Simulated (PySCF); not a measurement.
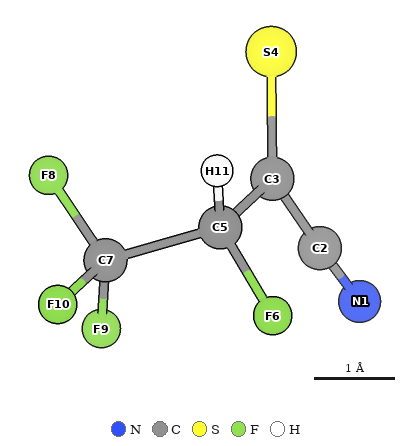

*The structure as given in the input (ball-and-stick view, seen at a tilt; atoms are numbered from 1 in the order of the input).*

# NMR shielding calculation, with input and output: C4HF4NS

C4HF4NS, SMILES N#CC(=S)[C@H](F)C(F)(F)F, computed with GIAO LC-wPBE/6-311G** NMR shielding, non-relativistic, gas phase (PySCF 2.14.0).

The geometry comes from this level: GFN2-xTB. It belongs to a series of runs on one base structure; here: LC-wPBE/6-311G**; grid level 1; aux def2-qzvpp-jkfit. Figures and captions count atoms from 1; the log counts them from 0 in places.

The program's output
```
final grid: 55832 points
cycle   1  E = -1004.5616309861  dE =  2.172e+00  |g| = 1.417e+00  |ddm| = 3.145e+00
cycle   2  E = -1004.3035401168  dE =  2.581e-01  |g| = 1.970e+00  |ddm| = 2.344e+00
cycle   3  E = -1004.9622513768  dE = -6.587e-01  |g| = 1.668e-01  |ddm| = 1.441e+00
cycle   4  E = -1004.9655900065  dE = -3.339e-03  |g| = 1.133e-01  |ddm| = 1.493e-01
cycle   5  E = -1004.9682070647  dE = -2.617e-03  |g| = 2.297e-02  |ddm| = 1.108e-01
cycle   6  E = -1004.9683769459  dE = -1.699e-04  |g| = 7.030e-03  |ddm| = 4.168e-02
cycle   7  E = -1004.9684110761  dE = -3.413e-05  |g| = 4.461e-03  |ddm| = 1.918e-02
cycle   8  E = -1004.9684208116  dE = -9.735e-06  |g| = 1.253e-03  |ddm| = 1.206e-02
cycle   9  E = -1004.9684229035  dE = -2.092e-06  |g| = 5.311e-04  |ddm| = 5.188e-03
cycle  10  E = -1004.9684232787  dE = -3.752e-07  |g| = 2.456e-04  |ddm| = 1.916e-03
cycle  11  E = -1004.9684234054  dE = -1.267e-07  |g| = 1.733e-04  |ddm| = 9.155e-04
cycle  12  E = -1004.9684234477  dE = -4.229e-08  |g| = 1.083e-04  |ddm| = 5.482e-04
cycle  13  E = -1004.9684234832  dE = -3.552e-08  |g| = 6.832e-05  |ddm| = 6.595e-04
cycle  14  E = -1004.9684234912  dE = -8.067e-09  |g| = 3.811e-05  |ddm| = 3.386e-04
cycle  15  E = -1004.9684234927  dE = -1.457e-09  |g| = 1.409e-05  |ddm| = 1.337e-04
cycle  16  E = -1004.9684234929  dE = -2.105e-10  |g| = 8.215e-06  |ddm| = 5.544e-05
converged SCF energy = -1004.9684234929

GIAO shielding tensors (ppm)
atom      isotropic    diamagn.    paramagn.     s11        s22        s33       span
  0 N      -56.601     340.849    -397.450   -200.023   -188.963    219.182    419.205
  1 C       73.066     256.886    -183.820    -45.960    -34.341    299.499    345.459
  2 C      -45.628     257.386    -303.014   -235.498    -47.280    145.893    381.391
  3 S    -1186.674    1053.298   -2239.972  -3537.172   -740.671    717.822   4254.994
  4 C       92.599     246.342    -153.743     83.536     89.219    105.042     21.506
  5 F      395.130     468.068     -72.938    368.132    373.275    443.983     75.851
  6 C       65.732     248.155    -182.423     56.632     67.271     73.293     16.661
  7 F      263.440     470.883    -207.443    188.481    270.261    331.579    143.099
  8 F      271.986     471.620    -199.635    201.111    272.340    342.505    141.394
  9 F      268.316     466.788    -198.472    192.776    263.666    348.507    155.731
 10 H       26.613      29.465      -2.852     23.468     26.649     29.723      6.255
```

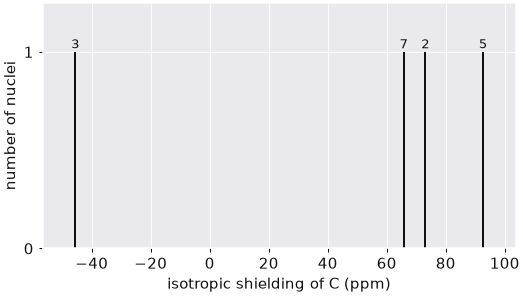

*Isotropic shieldings of the carbon nuclei in this fixed geometry, labelled by atom number; shielding grows to the right, so chemical shift grows to the left.*

The least shielded is C3 (−45.6 ppm), the most shielded C5 (92.6 ppm).

This output came from the following input.

The input
```
{"job": {"kind": "nmr", "xc": "LC-wPBE", "basis": "6-311G**", "pop": true, "scf": {"aux": "def2-qzvpp-jkfit"}, "grid": 1}, "charge": 0, "multiplicity": 1}
N      2.571940    -1.651348    -0.040817
C      1.896943    -0.724930    -0.024335
C      1.110903     0.445059    -0.031159
S      1.636401     1.799676    -0.760158
C     -0.246107     0.375204     0.627710
F     -0.241760    -0.452178     1.712047
C     -1.289839    -0.171489    -0.376112
F     -1.393409     0.647850    -1.428350
F     -0.963363    -1.375747    -0.837696
F     -2.495669    -0.258873     0.178304
H     -0.580615     1.369446     0.954602
```

The first line tells a small driver script what to run in PySCF; the rest is the geometry in Å.

Command:
```bash
OMP_NUM_THREADS=1 python <driver script> task.json out
```

Summary

- outcome: converged
- total energy: −1004.968423 hartree
- HOMO: −10.92 eV
- LUMO: −2.24 eV
- dipole moment: 3.16 D
- isotropic shielding, N: −56.6 ppm
- isotropic shielding, C: −45.6 to 92.6 ppm
- isotropic shielding, S: −1186.7 ppm
- isotropic shielding, F: 263.4 to 395.1 ppm
- isotropic shielding, H: 26.6 ppm
- hardware: 1 CPU thread, shared host
- wall time: 40 s
- peak memory: 1.1 GiB

Remarks

Settings chosen away from the usual ones: LC-wPBE/6-311G**; grid level 1; aux def2-qzvpp-jkfit.

Hardware: one thread of Intel Xeon Platinum 8488C. The machine was shared with other jobs.
